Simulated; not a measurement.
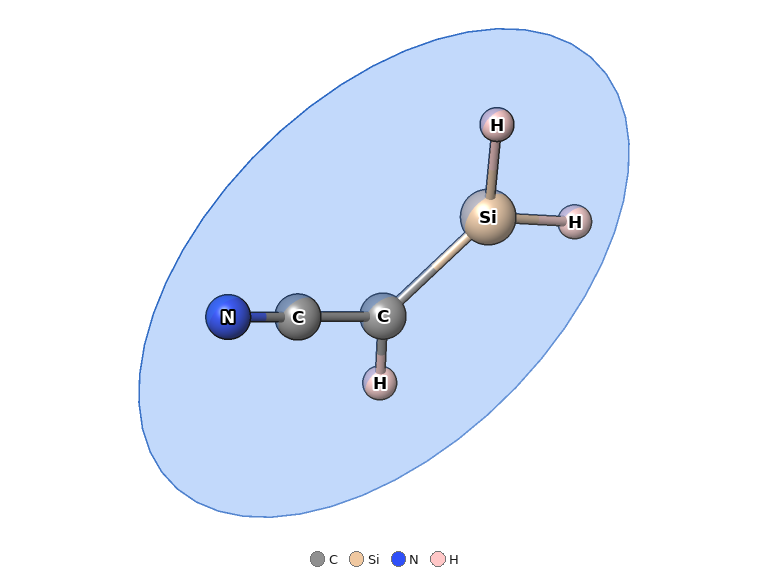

All proper rotation axes (lines) and mirror planes (discs) of the structure are drawn in. Distant atoms are faded towards the background colour. Computed geometry: PBE0-D4/def2-TZVP optimisation. No frequency run is at hand to confirm it as a minimum.

Q: Name the symmetry elements and the point group.

A: It has 1 mirror plane. Point group Cs. The group has 2 operations. The geometry is achiral, and symmetry allows a dipole moment.

Timing: the PBE0-D4/def2-TZVP run behind this (7 atoms in its input) took 12 s of wall time on 2 threads of Intel Xeon 6975P-C. The host was shared, so the time is rough. The program was a development build.
